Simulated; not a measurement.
# A thicker film of KZnF3 (001), KF faces from two thinner ones

In a field along its normal an insulating film takes a dipole p. Written as a length, p/(ε₀AE), it should grow by 1 − 1/ε for each ångström added.

How it was computed: unnamed code, plane waves with PAW datasets (the program's set soft_2), PBE; perovskite films relaxed at a bulk in-plane lattice constant near the measured one, then held in weak fields of both signs with a dipole correction (A is the cell's area, E the outer field).

```tsv
run	distance between the outer atoms (Å)	p/(ε₀AE) (Å)
2 units	8.345	6.160
3 units	12.541	8.593
5 units	20.932	?
```

Q: Estimate the withheld value from the rows shown.

Two rows fix a line: slope = (8.593 − 6.160) / (12.541 − 8.345) = 0.5798, intercept 1.3216. That slope means ε = 1/(1 − 0.5798) = 2.38. At 20.932 it gives 0.5798 × 20.932 + 1.3216 = 13.458 Å, beyond the rows fitted. Rounding of the rows alone allows about ±0.004 Å there; two rows can't show whether the line holds.

The run itself gives 13.462 Å: a miss of +0.004 Å, or 0.0 % of the value. The length is met to within 1 %, though ε is more sensitive than the length: the two thickest films give ε = 2.38.

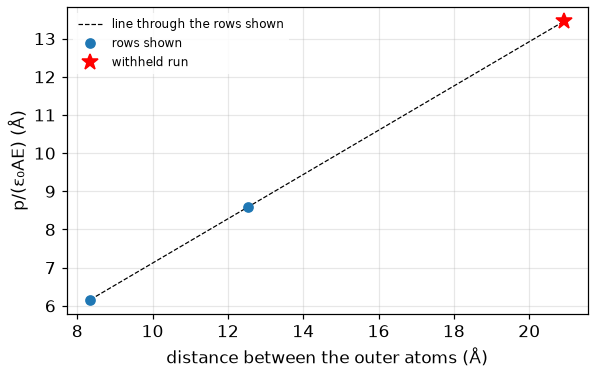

The fit and the withheld run.

Caveats: This is the electronic response alone. A unit is one step of the cut along the normal (a plane, a pair of planes or a cell), and the layers relax along it, away from their bulk spacing where the functional's lattice constant differs from the one held.

Measured cost of this study's runs, whether or not they are used above, all on 4 threads of Arm Neoverse V1, shared host:

| run | level | formula | atoms | k-mesh | cutoff | runs | wall time |
| --- | --- | --- | --- | --- | --- | --- | --- |
| relaxation of atoms | PBE | K3Zn2F7 | 12 | 6×6×1 | 420 eV | 3 | 38 to 67 s each |
| SCF | PBE | K3Zn2F7 | 12 | 6×6×1 | 420 eV | 2 | 11 s each |
| relaxation of atoms | PBE | K4Zn3F10 | 17 | 6×6×1 | 420 eV | 1 | 2 min |
| SCF | PBE | K4Zn3F10 | 17 | 6×6×1 | 420 eV | 2 | 21 s each |
| relaxation of atoms and DOS | PBE | K6Zn5F16 | 27 | 6×6×1 | 420 eV | 1 | 5.4 min |
| SCF | PBE | K6Zn5F16 | 27 | 6×6×1 | 420 eV | 2 | 54 s each |
| relaxation of atoms | PBE | K6Zn5F16 | 27 | 6×6×1 | 420 eV | 2 | 3.1 to 3.4 min each |
| SCF and bands | PBE | KZnF3 | 5 | 8×8×8 | 420 eV | 1 | 2.1 s |
| align-bands (post-processing) | PBE | K6Zn5F16 | 27 | – | – | 2 | 0.08 to 0.1 s each |
| SCF | HSE06 | KZnF3 | 5 | 6×6×6 | 420 eV | 1 | 18 s |

[Logs are printed without paths, hosts, clocks, repeated set-up lines and the standing remarks that a program may print on its own settings, such as how far it seeks lower states.]
